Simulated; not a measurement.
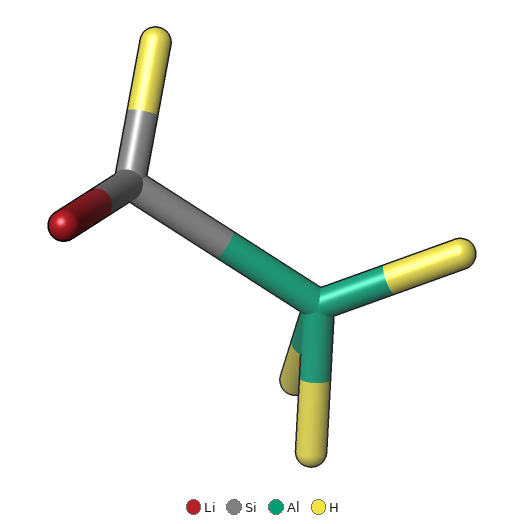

The picture shows the input geometry.

Input file:

```yaml
crystal:
  periodic: [false, false, false]
  atoms:
    - {symbol: Li, position_ang: [-2.801443, 0.010228, -0.517612]}
    - {symbol: Si, position_ang: [-0.374533, -0.078564, -0.939321]}
    - {symbol: Al, position_ang: [0.836850, 0.084886, 1.122212]}
    - {symbol: H, position_ang: [1.833353, -1.059587, 1.209177]}
    - {symbol: H, position_ang: [0.049768, 1.032276, -1.856810]}
    - {symbol: H, position_ang: [1.124454, -1.197119, 2.036023]}
    - {symbol: H, position_ang: [1.161444, 1.498763, 1.798318]}
basis:
  gaussian: {orbitals: def2-SVP}
hamiltonian: {xc: pbe, dispersion: d4}
relax: {f_tol: 0.03, max_steps: 250}
```

Command:

```sh
dft run in.yaml --threads 2 --pin off --events-out ev --progress --plain --max-ram 4352MiB
```

Output (its end):

```
mean field -14728.73812672 eV, -541.2711426596 hartree, gradient 2.6e-5 eV, S^2 0.000000; 1 other end points of the search recorded, 0 dependent functions left out
the calculation of the forces begins
reference -14728.73817932 eV, -541.2711445928 hartree; 17, 17 occupied and 48, 48 virtual orbitals, 757 factors
Total energy: -14728.86519542 eV, -541.2758123482 hartree
Atom 0 at    -2.365166     0.016191    -0.353242 Å, force    -0.000703    -0.000184     0.003722 eV/Å
Atom 1 at    -0.225855    -0.196955    -1.612549 Å, force     0.013201    -0.008373     0.014420 eV/Å
Atom 2 at     0.489816     0.570058     0.406491 Å, force     0.004021     0.003208     0.016206 eV/Å
Atom 3 at     1.334064    -1.618223     1.716574 Å, force    -0.000509    -0.002808     0.004282 eV/Å
Atom 4 at    -0.120837     1.401084    -1.266818 Å, force    -0.002589     0.021438    -0.005023 eV/Å
Atom 5 at     1.568260    -1.396470     2.418853 Å, force    -0.001953    -0.000153    -0.007110 eV/Å
Atom 6 at     1.149611     1.515197     1.542677 Å, force    -0.011468    -0.013128    -0.026498 eV/Å
Dipole moment:    -1.014812    -0.081858     0.488804 e Å
```

Run time: a run of the calculation behind this (7 atoms in its input) took 25 s of wall time on 2 threads of Arm Neoverse V1. The host was shared, and the program was a development build.
